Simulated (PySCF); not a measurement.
## Geometry relaxation, with input and output: BHS (charge +1)

The run: geometry relaxation of BHS (hydrogen boron sulfide), charge +1, multiplicity 2. Method and program: HF/6-31G*, UHF (PySCF 2.14.0).

The atoms were displaced at random from an optimised geometry. The geometry is that of the parent species in another charge or spin state. Figures and captions count atoms from 1; the log counts them from 0 in places.

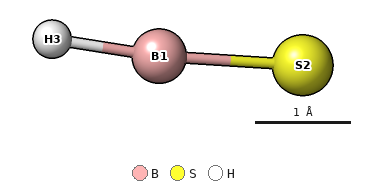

**Figure 1.** The structure as given in the input (ball-and-stick view, seen at a tilt; atoms are numbered from 1 in the order of the input). Bond lengths as drawn: B–H 1.16 Å and B–S 1.56 Å.

### Input file (run.py)
```python
import numpy
from pyscf import gto, symm
from pyscf.hessian import thermo
from pyscf.geomopt.geometric_solver import kernel as optimise

mol = gto.Mole()
mol.atom = [
    ('B', (-0.000233, -0.022076, 0.122765)),
    ('S', (0.343456, 0.167437, -1.385910)),
    ('H', (-0.359322, -0.111966, 1.226745)),
]
mol.max_memory = 1860
mol.spin = 1
mol.verbose = 3
mol.charge = 1
mol.basis = '6-31g*'
mol.build()

mf = mol.UHF()
mf.conv_tol = 1e-10
mf = mf.newton()
converged, mol_eq = optimise(mf, maxsteps=80)
print('converged:', converged)
print(mol_eq.tostring())

mf.reset(mol_eq)
mol = mol_eq
mf.kernel()
e_final = mf.e_tot
print('E(%s) = %.9f' % ('HF', e_final))
hess = mf.Hessian().kernel()
modes = thermo.harmonic_analysis(mol, hess)
print('frequencies (1/cm)', numpy.round(modes['freq_wavenumber'], 1))
symm.geom.TOLERANCE = 1e-3  # for the symmetry number
th = thermo.thermo(mf, modes['freq_au'], 298.15, 101325)
thermo.dump_thermo(mol, th)
```

Run on 1 thread of Arm Neoverse V2, 24 GiB of memory available, shared host.

Run as:
```bash
OMP_NUM_THREADS=1 python run.py
```

### What the program printed
```
#|     Arguments passed to driver run_optimizer():      |#
customengine              <pyscf.geomopt.geometric_solver.PySCFEngine object>
maxiter                   80
----------------------------------------------------------
Custom engine selected.
Bonds will be generated from interatomic distances less than 1.20 times sum of covalent radii
9 internal coordinates being used (instead of 9 Cartesians)
Internal coordinate system (atoms numbered from 1):
Distance 1-2
Distance 1-3
LinearAngleX 2-1-3
LinearAngleY 2-1-3
Translation-X 1-3
Translation-Y 1-3
Translation-Z 1-3
Rotation-A 1-3
Rotation-B 1-3
Rotation-C 1-3
<class 'geometric.internal.Distance'> : 2
<class 'geometric.internal.LinearAngle'> : 2
<class 'geometric.internal.TranslationX'> : 1
<class 'geometric.internal.TranslationY'> : 1
<class 'geometric.internal.TranslationZ'> : 1
<class 'geometric.internal.RotationA'> : 1
<class 'geometric.internal.RotationB'> : 1
<class 'geometric.internal.RotationC'> : 1
> ===== Optimization Info: ====
> Job type: Energy minimization
> Maximum number of optimization cycles: 80
> Initial / maximum trust radius (Angstrom): 0.100 / 0.300
> Convergence Criteria:
> Will converge when all 5 criteria are reached:
>  |Delta-E| < 1.00e-06
>  RMS-Grad  < 3.00e-04
>  Max-Grad  < 4.50e-04
>  RMS-Disp  < 1.20e-03
>  Max-Disp  < 1.80e-03
> === End Optimization Info ===

Geometry optimization cycle 1
Cartesian coordinates (Angstrom)
 Atom        New coordinates             dX        dY        dZ
   B  -0.000233  -0.022076   0.122765    0.000000  0.000000  0.000000
   S   0.343456   0.167437  -1.385910    0.000000  0.000000  0.000000
   H  -0.359322  -0.111966   1.226745    0.000000  0.000000  0.000000

WARN: Mole.unit (angstrom) is changed to Bohr

WARN: HOMO -0.369441489255705 >= LUMO -0.369441489255705

converged SCF energy = -422.420895827321  <S^2> = 0.75804262  2S+1 = 2.0080265
--------------- SecondOrderUHF_Scanner gradients ---------------
         x                y                z
0 B     0.0327837714     0.0131375852    -0.1223305804
1 S    -0.0299162868    -0.0144132401     0.1222232070
2 H    -0.0028674846     0.0012756550     0.0001073734
----------------------------------------------
cycle 1: E = -422.420895827  dE = -422.421  norm(grad) = 0.17962
Step    0 : Gradient = 1.037e-01/1.273e-01 (rms/max) Energy = -422.4208958273
Hessian Eigenvalues: 5.00000e-02 5.00000e-02 5.00000e-02 ... 1.60000e-01 2.74587e-01 6.00667e-01

Geometry optimization cycle 2
Cartesian coordinates (Angstrom)
 Atom        New coordinates             dX        dY        dZ
   B  -0.025244  -0.018259   0.155615   -0.025011  0.003817  0.032850
   S   0.368512   0.172248  -1.456550    0.025056  0.004811 -0.070640
   H  -0.359368  -0.120594   1.264536   -0.000046 -0.008628  0.037791
converged SCF energy = -422.435385507976  <S^2> = 0.75966094  2S+1 = 2.0096377
--------------- SecondOrderUHF_Scanner gradients ---------------
         x                y                z
0 B     0.0066691463     0.0006272155    -0.0159525727
1 S    -0.0053923263    -0.0015198103     0.0173212773
2 H    -0.0012768200     0.0008925948    -0.0013687046
----------------------------------------------
cycle 2: E = -422.435385508  dE = -0.0144897  norm(grad) = 0.0252006
Step    1 : Displace = 5.435e-02/7.511e-02 (rms/max) Trust = 1.000e-01 (=) Grad = 1.455e-02/1.820e-02 (rms/max) E (change) = -422.4353855080 (-1.449e-02) Quality = 1.074
Hessian Eigenvalues: 5.00000e-02 5.00000e-02 5.00000e-02 ... 1.57717e-01 2.74622e-01 5.19156e-01

Geometry optimization cycle 3
Cartesian coordinates (Angstrom)
 Atom        New coordinates             dX        dY        dZ
   B  -0.038224  -0.013028   0.158479   -0.012981  0.005231  0.002864
   S   0.376922   0.171262  -1.468902    0.008410 -0.000986 -0.012352
   H  -0.354797  -0.124838   1.274023    0.004571 -0.004245  0.009488
converged SCF energy = -422.435884767506  <S^2> = 0.75993489  2S+1 = 2.0099103
--------------- SecondOrderUHF_Scanner gradients ---------------
         x                y                z
0 B     0.0025657323    -0.0001430262    -0.0044593897
1 S    -0.0017171178    -0.0002409283     0.0044545566
2 H    -0.0008486145     0.0003839545     0.0000048331
----------------------------------------------
cycle 3: E = -422.435884768  dE = -0.00049926  norm(grad) = 0.00708568
Step    2 : Displace = 1.363e-02/1.491e-02 (rms/max) Trust = 1.414e-01 (+) Grad = 4.091e-03/5.147e-03 (rms/max) E (change) = -422.4358847675 (-4.993e-04) Quality = 1.285
Hessian Eigenvalues: 5.00000e-02 5.00000e-02 5.00000e-02 ... 1.49280e-01 2.76072e-01 4.36158e-01

Geometry optimization cycle 4
Cartesian coordinates (Angstrom)
 Atom        New coordinates             dX        dY        dZ
   B  -0.046859  -0.009298   0.159297   -0.008635  0.003730  0.000819
   S   0.381561   0.170096  -1.473004    0.004639 -0.001165 -0.004102
   H  -0.350800  -0.127403   1.277306    0.003996 -0.002565  0.003283
converged SCF energy = -422.435943325569  <S^2> = 0.76004242  2S+1 = 2.0100173
--------------- SecondOrderUHF_Scanner gradients ---------------
         x                y                z
0 B     0.0003679784    -0.0002528559     0.0003746664
1 S    -0.0001281504     0.0001122904    -0.0002362751
2 H    -0.0002398281     0.0001405655    -0.0001383913
----------------------------------------------
cycle 4: E = -422.435943326  dE = -5.85581e-05  norm(grad) = 0.000721807
Step    3 : Displace = 7.352e-03/9.426e-03 (rms/max) Trust = 2.000e-01 (+) Grad = 4.167e-04/5.829e-04 (rms/max) E (change) = -422.4359433256 (-5.856e-05) Quality = 1.090
Hessian Eigenvalues: 5.00000e-02 5.00000e-02 5.00000e-02 ... 1.49280e-01 2.76480e-01 4.84173e-01

Geometry optimization cycle 5
Cartesian coordinates (Angstrom)
 Atom        New coordinates             dX        dY        dZ
   B  -0.049096  -0.008183   0.158860   -0.002236  0.001115 -0.000437
   S   0.382584   0.169645  -1.473058    0.001023 -0.000452 -0.000054
   H  -0.349587  -0.128066   1.277797    0.001213 -0.000663  0.000491
converged SCF energy = -422.435945782325  <S^2> = 0.76004709  2S+1 = 2.010022
--------------- SecondOrderUHF_Scanner gradients ---------------
         x                y                z
0 B     0.0000941205    -0.0001346867     0.0004014229
1 S     0.0000231517     0.0000799717    -0.0003950039
2 H    -0.0001172722     0.0000547149    -0.0000064190
----------------------------------------------
cycle 5: E = -422.435945782  dE = -2.45676e-06  norm(grad) = 0.000606537
Step    4 : Displace = 1.811e-03/2.530e-03 (rms/max) Trust = 2.828e-01 (+) Grad = 3.502e-04/4.338e-04 (rms/max) E (change) = -422.4359457823 (-2.457e-06) Quality = 1.376
Hessian Eigenvalues: 4.99999e-02 5.00000e-02 5.00000e-02 ... 1.49280e-01 2.78870e-01 4.69388e-01

Geometry optimization cycle 6
Cartesian coordinates (Angstrom)
 Atom        New coordinates             dX        dY        dZ
   B  -0.050647  -0.007376   0.158411   -0.001551  0.000807 -0.000450
   S   0.383186   0.169281  -1.472663    0.000602 -0.000364  0.000394
   H  -0.348638  -0.128510   1.277853    0.000949 -0.000443  0.000055
converged SCF energy = -422.435946566028  <S^2> = 0.76004179  2S+1 = 2.0100167
--------------- SecondOrderUHF_Scanner gradients ---------------
         x                y                z
0 B    -0.0000259964    -0.0000197958     0.0001379061
1 S     0.0000333211     0.0000172248    -0.0001412230
2 H    -0.0000073247     0.0000025710     0.0000033169
----------------------------------------------
cycle 6: E = -422.435946566  dE = -7.83704e-07  norm(grad) = 0.000203735
Step    5 : Displace = 1.292e-03/1.802e-03 (rms/max) Trust = 3.000e-01 (+) Grad = 1.176e-04/1.461e-04 (rms/max) E (change) = -422.4359465660 (-7.837e-07) Quality = 1.119
Hessian Eigenvalues: 4.99992e-02 5.00000e-02 5.00000e-02 ... 1.49280e-01 2.78865e-01 4.08248e-01

Geometry optimization cycle 7
Cartesian coordinates (Angstrom)
 Atom        New coordinates             dX        dY        dZ
   B  -0.050743  -0.007313   0.158327   -0.000096  0.000063 -0.000084
   S   0.383197   0.169245  -1.472528    0.000011 -0.000036  0.000135
   H  -0.348553  -0.128537   1.277801    0.000085 -0.000027 -0.000051
converged SCF energy = -422.435946598271  <S^2> = 0.76003899  2S+1 = 2.0100139
--------------- SecondOrderUHF_Scanner gradients ---------------
         x                y                z
0 B    -0.0000070444    -0.0000005347     0.0000162840
1 S     0.0000064061     0.0000016218    -0.0000197723
2 H     0.0000006383    -0.0000010871     0.0000034884
----------------------------------------------
cycle 7: E = -422.435946598  dE = -3.22428e-08  norm(grad) = 2.76306e-05
```

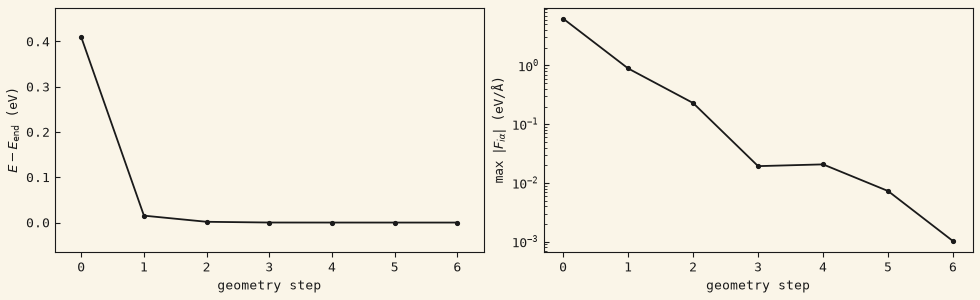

**Figure 2.** Progress of the relaxation, step by step (steps are counted from 0).

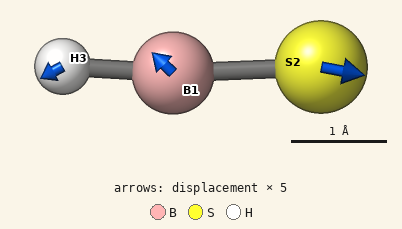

**Figure 3.** The starting structure with the displacements as blue arrows, magnified 5 times (ball-and-stick view, seen on its broad side). The two geometries are laid on each other by the best rigid fit. The atom that moves furthest after the best rigid fit is S2 (0.095 Å). Largest moves by element: S 0.095 Å, B 0.063 Å, H 0.055 Å. Distances before and after: B1–S2 1.559 → 1.697 Å. Among the angles that change: S2–B1–H3 174.2° → 180.0°. The energy falls by 0.410 eV in 6 geometry steps. The largest force component goes from 6.3 to 0.001 eV/Å. (Atoms are counted from 1 in the order of the input.)

```
Step    6 : Displace = 1.075e-04/1.347e-04 (rms/max) Trust = 3.000e-01 (=) Grad = 1.595e-05/2.085e-05 (rms/max) E (change) = -422.4359465983 (-3.224e-08) Quality = 1.115
Hessian Eigenvalues: 4.99992e-02 5.00000e-02 5.00000e-02 ... 1.49280e-01 2.78865e-01 4.08248e-01
Converged! =D

converged: True
B          -0.05074276       -0.00731339        0.15832680
S           0.38319678        0.16924493       -1.47252808
H          -0.34855302       -0.12853654        1.27780128

WARN: HOMO -0.344072873473034 >= LUMO -0.344072873473034

converged SCF energy = -422.43594659826  <S^2> = 0.76003775  2S+1 = 2.0100127
E(HF) = -422.435946598
frequencies (1/cm) [ 684.2  711.  1017.2 3011.7]
temperature 298.1500 [K]
pressure 101325.00 [Pa]
Rotational constants [GHz] 150114387087.44736 17.36178 17.36178
Symmetry number 1
Zero-point energy (ZPE) 0.01236 [Eh]   32442.694 [J/mol]
                           tot       elec      trans        rot        vib
Entropy [J/mol/K]       221.827      5.763    155.906     57.204      2.954
Cv [J/mol/K]             29.268      0.000     12.472      8.314      8.482
Cp [J/mol/K]             37.582      0.000     20.786      8.314      8.482
Internal energy [J/mol]                      3718.434   2478.956  33130.515
Internal energy [Eh]   -422.42097  -422.43595
Enthalpy [J/mol]                             6197.391   2478.956  33130.515
Enthalpy [Eh]          -422.42002
Gibbs free energy [J/mol]                  -40286.112 -14576.354  32249.783
Gibbs free energy [Eh] -422.44521
```

### Trajectory as extended XYZ (Å, eV, eV/Å), 7 frames, from step=0 to step=6
```
3
Properties=species:S:1:pos:R:3:forces:R:3 step=0 energy=-11494.65815
B    -0.0002   -0.0221    0.1228   -1.6858  -0.6756   6.2905
S     0.3435    0.1674   -1.3859    1.5384   0.7412  -6.2850
H    -0.3593   -0.1120    1.2267    0.1475  -0.0656  -0.0055
3
Properties=species:S:1:pos:R:3:forces:R:3 step=1 energy=-11495.05244
B    -0.0252   -0.0183    0.1556   -0.3429  -0.0323   0.8203
S     0.3685    0.1722   -1.4566    0.2773   0.0782  -0.8907
H    -0.3594   -0.1206    1.2645    0.0657  -0.0459   0.0704
3
Properties=species:S:1:pos:R:3:forces:R:3 step=2 energy=-11495.06602
B    -0.0382   -0.0130    0.1585   -0.1319   0.0074   0.2293
S     0.3769    0.1713   -1.4689    0.0883   0.0124  -0.2291
H    -0.3548   -0.1248    1.2740    0.0436  -0.0197  -0.0002
3
Properties=species:S:1:pos:R:3:forces:R:3 step=3 energy=-11495.06762
B    -0.0469   -0.0093    0.1593   -0.0189   0.0130  -0.0193
S     0.3816    0.1701   -1.4730    0.0066  -0.0058   0.0121
H    -0.3508   -0.1274    1.2773    0.0123  -0.0072   0.0071
3
Properties=species:S:1:pos:R:3:forces:R:3 step=4 energy=-11495.06768
B    -0.0491   -0.0082    0.1589   -0.0048   0.0069  -0.0206
S     0.3826    0.1696   -1.4731   -0.0012  -0.0041   0.0203
H    -0.3496   -0.1281    1.2778    0.0060  -0.0028   0.0003
3
Properties=species:S:1:pos:R:3:forces:R:3 step=5 energy=-11495.06771
B    -0.0506   -0.0074    0.1584    0.0013   0.0010  -0.0071
S     0.3832    0.1693   -1.4727   -0.0017  -0.0009   0.0073
H    -0.3486   -0.1285    1.2779    0.0004  -0.0001  -0.0002
3
Properties=species:S:1:pos:R:3:forces:R:3 step=6 energy=-11495.06771
B    -0.0507   -0.0073    0.1583    0.0004   0.0000  -0.0008
S     0.3832    0.1692   -1.4725   -0.0003  -0.0001   0.0010
H    -0.3486   -0.1285    1.2778    0.0000   0.0001  -0.0002
```

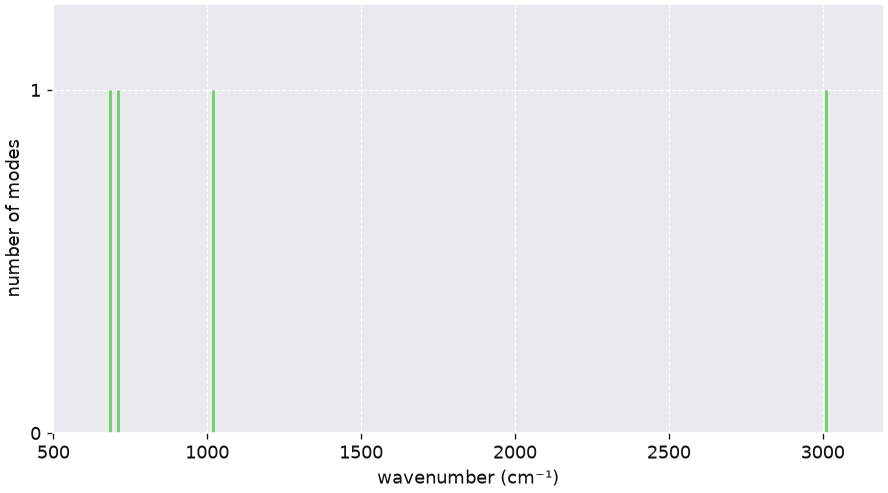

**Figure 4.** Harmonic vibrational wavenumbers from the force constants; neighbouring modes closer than 11 cm⁻¹ are counted in one stick. 4 modes from 684 to 3012 cm⁻¹, none imaginary.

### Results in brief

| quantity | value |
| --- | --- |
| outcome | converged |
| total energy | −422.435947 hartree |
| basis functions | 34 |
| ⟨S²⟩ | 0.760 |
| zero-point energy | 0.012357 hartree |
| wavenumbers, lowest and highest | 684 and 3012 cm⁻¹ |
| wall time | 6.9 s |
| peak memory | 0.14 GiB |

### Remarks

Further notes kept with the run: dipole of an ion depends on the origin.
